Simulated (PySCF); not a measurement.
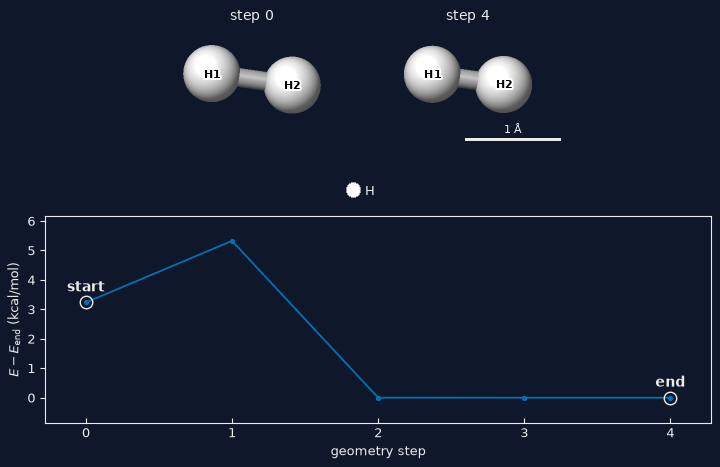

First and last geometry of a relaxation of H2, with the history of the run. Style: ball-and-stick. Shown from a free direction.

The start comes from GFN2-xTB. Its atoms were then displaced at random by about 0.03 Å.

These are results of PBE0-D3(BJ)/def2-SVP geometry optimisation, gas phase (PySCF), not measurements. 

Question: What do the curves and the structures tell?

Answer: It converged. Over 4 geometry steps the energy falls by 3.24 kcal/mol. The largest moves after the best rigid fit, 0.049 Å, are those of H1 and H2. Among the contacts that change: H1–H2 0.859 → 0.761 Å.

The PBE0-D3(BJ)/def2-SVP geometry optimisation behind this (2 atoms in its input) took 0.4 s (wall time) on one thread of Arm Neoverse V2, with a peak memory of 0.2 GiB. The host was shared with other jobs, which can slow a run.
